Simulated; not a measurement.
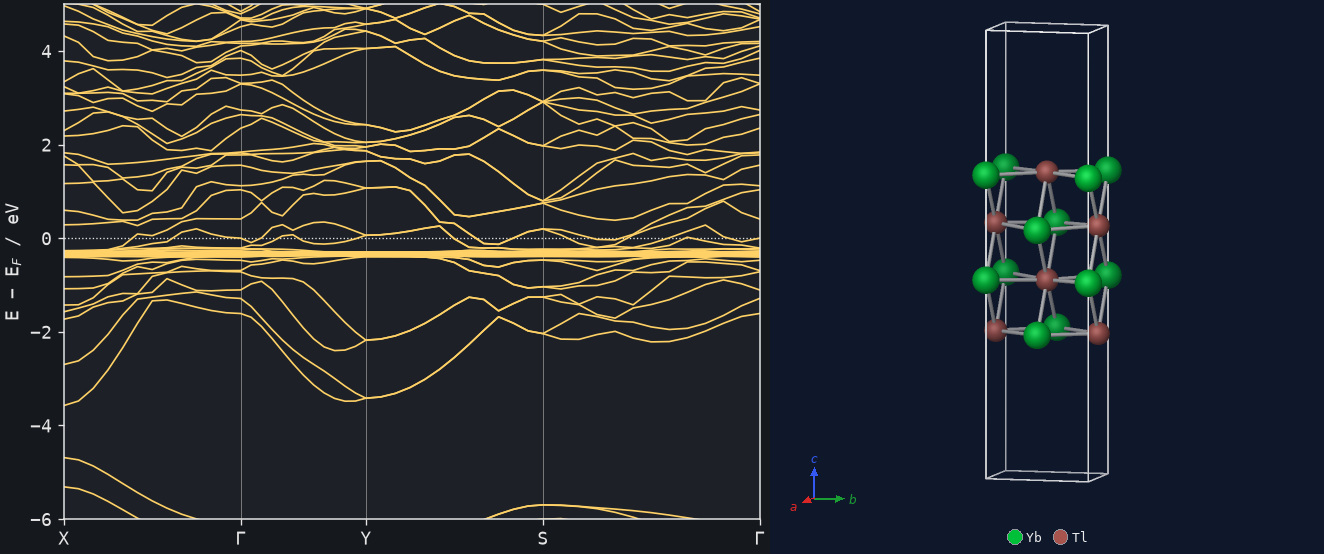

Band structure, beside the structure. Energies are counted from the Fermi level.

Calculation on a (110) slab cut from YbTl (Pm-3m), ended by YbTl planes, 8 atoms in the cell; a = 3.85 Å, b = 5.45 Å, c = 23.17 Å, α = 90.00°, β = 90.00°, γ = 90.00°.

Level of theory: DFT PBE, scalar-relativistic, plane waves, PAW, no spin polarisation, 9×7×1 k mesh, 420 eV cutoff.

**Does this material conduct, going by its bands?**

A metal: 4 bands cross the Fermi level along this path.

**Are there flat bands near the Fermi level?**

25 bands within 1.5 eV of the Fermi level are narrower than 0.3 eV along the path; they lie between −0.6 and −0.2 eV and signal localised states.

**On which lines of the path do bands cross the Fermi level?**

Bands cross the Fermi level on every line of the path.

Spin-orbit coupling is left out, which matters for Tl and Yb.

Cost: the PBE single point behind this (8 atoms in its input) needed 5 min (wall time) on 2 threads of Arm Neoverse V2, with a peak memory of 2.1 GiB. The host was shared, so the time is rough. The program was a development build.
